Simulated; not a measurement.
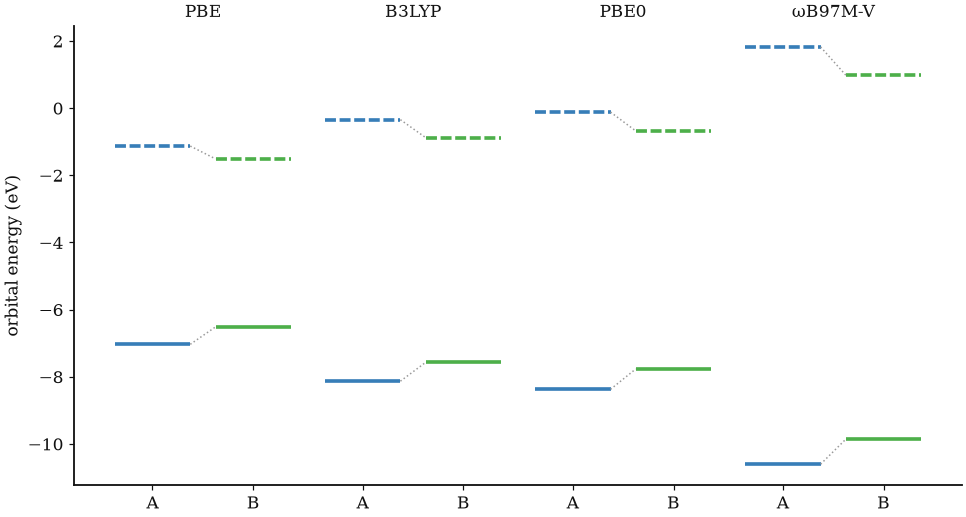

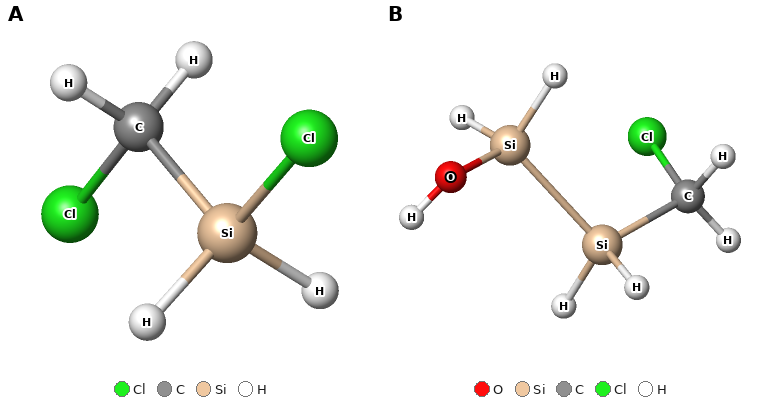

One change: A, CH₄Cl₂Si (SMILES ClC[SiH2]Cl), becomes B, CH₇ClOSi₂ (SMILES O[SiH2][SiH2]CCl). Cl on Si is replaced by SiH₃O (bound through Si). HOMO (solid) and LUMO (dashed) computed in def2-TZVPP at PBE0-D4/def2-TZVP geometries, both minima by their frequencies, gas phase. Empty levels above zero depend strongly on the basis.

Question: What does the change do to HOMO and LUMO?

Answer: PBE: the HOMO rises by 0.52 eV, the LUMO falls by 0.38 eV, and the separation goes from 5.90 to 5.00 eV. B3LYP: the HOMO rises by 0.56 eV, the LUMO falls by 0.53 eV, and the separation goes from 7.79 to 6.70 eV. PBE0: the HOMO rises by 0.61 eV, the LUMO falls by 0.56 eV, and the separation goes from 8.26 to 7.09 eV. ωB97M-V: the HOMO rises by 0.75 eV, the LUMO falls by 0.84 eV, and the separation goes from 12.43 to 10.84 eV.

Question: Do the functionals agree on the effect?

Answer: They agree on the direction for both levels; the HOMO shift lies between 0.52 and 0.75 eV and the LUMO shift between −0.84 and −0.38 eV, while the separations themselves differ by up to 6.5 eV between functionals.

Note: one conformer of each flexible molecule.
